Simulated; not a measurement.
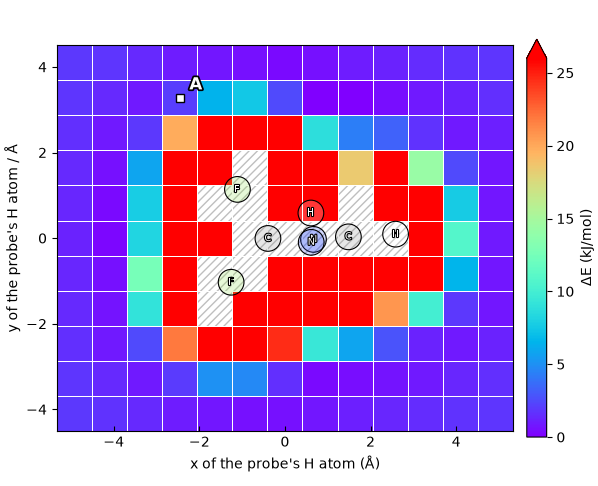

C₂H₂F₂N₂ (SMILES FC1(F)N=CN1) with the probe H. The probe is moved over the molecule's main plane. First axis: x of the probe's H atom. Second axis: y of the probe's H atom. Nothing is relaxed (molecule and probe rigid). The scan uses a 13 × 11 grid. At 12 points there is no value (left out of the scan, as a rule where atoms come close). All energies are given in kJ/mol relative to the lowest grid point. Energies and slopes of some neighbouring points disagree (a jump in structure or state, or too coarse a mesh). Level of theory: UKS PBE-D4/def2-SVP.

Drawn: one coloured cell a grid point, labelled circles for the molecule's atoms, projected on the plane, one colour for all values above the top of the scale, hatched blanks where no value was computed, the point A.

> Is A at rest? If not, where is it pushed?

A, at x of the probe's H atom = −2.46 Å, y of the probe's H atom = 3.28 Å, is not a stationary point. The computed force is 0.069 eV/Å in the plane, pointing up and left in the picture (components −0.037 and 0.058 eV/Å).

The run behind this (9 atoms in its input) took 15 min (wall time) on one thread of Arm Neoverse V1. The command was `dft run input.yaml --threads 1 --pin off --max-ram 2560MiB --backend cpu --events-out ev --progress --plain --runs-dir out`. The host was shared with other jobs. The program was a development build.
